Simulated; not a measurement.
HfCS$_{2}$O (slab)

The calculation's input:

```
crystal:
  lattice:
    - [3.5128937073, 0.0, 0.0]
    - [-1.7564468537, 3.0422551913, 0.0]
    - [0.0, 0.0, 19.7900032732]
  atoms:
    - { symbol: Hf, position: [0.0, 0.0, 0.2814553166] }
    - { symbol: S, position: [0.3333333333, 0.6666666667, 0.3607883826] }
    - { symbol: S, position: [0.3333333333, 0.6666666667, 0.2021222506] }
    - { symbol: C, position: [0.5, 1.0, 0.4800405105] }
    - { symbol: O, position: [0.5, 1.0, 0.5381506575] }
basis:
  ecutwfc: 420
kpoints:
  mp_grid: { grid: [9, 9, 1] }
hamiltonian:
  xc: pbe
  pseudopotentials: { kind: paw, paw: { folder: soft_1 } }
  dispersion: d3bj
scf:
  occupations: { method: gaussian, width: 0.05 }
output:
  forces: true
  eigenvalues: true
  write_density: true
  write_potential: true
  elf: true
  volumetric_format: npy
relax:
  adjacent_minimum: "off"
  f_tol: 0.025
  max_steps: 30
  constraints: [{ sites: [0, 2] }, { sites: [3, 4], fix: xy }]
efield:
  axis: 3
  dipole_correction: true
  ramp_width: 0.04
```

Command:

```sh
dft run input.yaml --threads 1 --pin off --max-ram 3072MiB --backend cpu --events-out ev --progress --plain --runs-dir out
```

The fields are those of the run's last geometry, not of the input's.

A point of a scan over the structure, not its minimum; PAW files of the earlier set (soft_1).

Theory: DFT PBE+D3(BJ), scalar-relativistic, plane waves, PAW.

**What will maps of the valence pseudo-density and electron localisation function show?**

C–O (1.14 Å): the density is about 4.1 e/Å³ at the midpoint; the ELF peaks at about 0.85 between the atoms (inside overlapping PAW spheres, so only a guide) (a multiple bond).

**Does the calculation give a band gap?**

It is gapped, with a Kohn–Sham gap of 1.1 eV on the k-point mesh, an upper bound to the gap of this method.

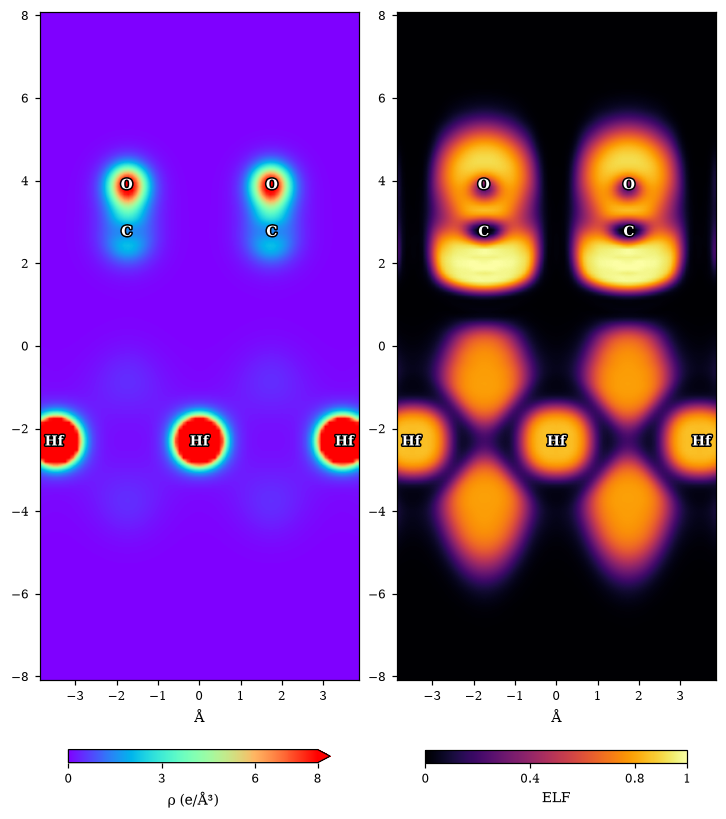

Computed valence pseudo-density and electron localisation function on the (010) plane of the calculation cell, a cut from vacuum to vacuum, in this order. 

Cost: the PBE+D3(BJ) relaxation behind this (5 atoms in its input) took 4.3 min of wall time on one thread of Arm Neoverse V1, with a peak memory of 0.47 GiB. The host was shared, and the program was a development build.
